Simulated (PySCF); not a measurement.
```yaml
atoms:
  - { symbol: C, position_ang: [-3.0699, -0.2345, 0.8050] }
  - { symbol: C, position_ang: [-1.8511, 0.0622, 0.3707] }
  - { symbol: C, position_ang: [-1.6391, 0.9914, -0.7868] }
  - { symbol: Si, position_ang: [-0.3043, -0.6611, 1.1775] }
  - { symbol: C, position_ang: [0.7124, -1.4952, -0.1987] }
  - { symbol: F, position_ang: [0.0705, -2.5969, -0.6877] }
  - { symbol: C, position_ang: [1.8852, -1.1903, -0.7443] }
  - { symbol: Si, position_ang: [2.9983, 0.2353, -0.2599] }
  - { symbol: C, position_ang: [1.9995, 1.8172, -0.2976] }
  - { symbol: N, position_ang: [1.3861, 2.7846, -0.3225] }
  - { symbol: H, position_ang: [-3.2357, -0.9049, 1.6315] }
  - { symbol: H, position_ang: [-3.9568, 0.1799, 0.3490] }
  - { symbol: H, position_ang: [-2.5851, 1.3878, -1.1505] }
  - { symbol: H, position_ang: [-1.1451, 0.4650, -1.6039] }
  - { symbol: H, position_ang: [-0.9947, 1.8210, -0.4989] }
  - { symbol: H, position_ang: [-0.6511, -1.7160, 2.1331] }
  - { symbol: H, position_ang: [0.5459, 0.3712, 1.7796] }
  - { symbol: H, position_ang: [2.2469, -1.8403, -1.5349] }
  - { symbol: H, position_ang: [4.0519, 0.4138, -1.2641] }
  - { symbol: H, position_ang: [3.5310, 0.1204, 1.1004] }
```

Geometry: GFN2-xTB.

These are results of PySCF, PBE0/pcSseg-1, SCF density, gas phase, non-relativistic, not measurements.

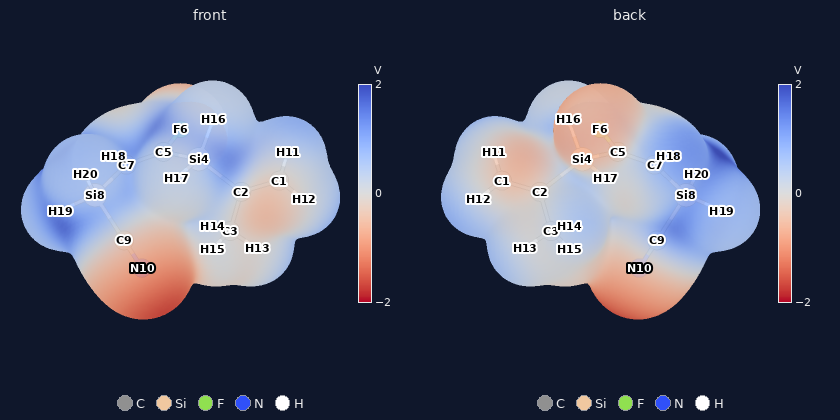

C6H10FNSi2. The molecular electrostatic potential painted on the density surface at 0.002 e/bohr³, seen from the front and from behind; the colour scale runs from red (negative) to blue (positive).

Where is the surface potential most negative and most positive?

Answer. The most negative region (about −1.6 V) lies over N10, the most positive (about +1.8 V) over Si8. N10 is a likely acceptor of a hydrogen bond.

How polar is the molecule by this calculation?

Answer. Its dipole moment is 2.20 D.

Cost: the PBE0/pcSseg-1 NMR shielding run behind this (20 atoms in its input) took 2 min (wall time) on one thread of Arm Neoverse N1, with a peak memory of 1.1 GiB. The host was shared, so the time is rough.
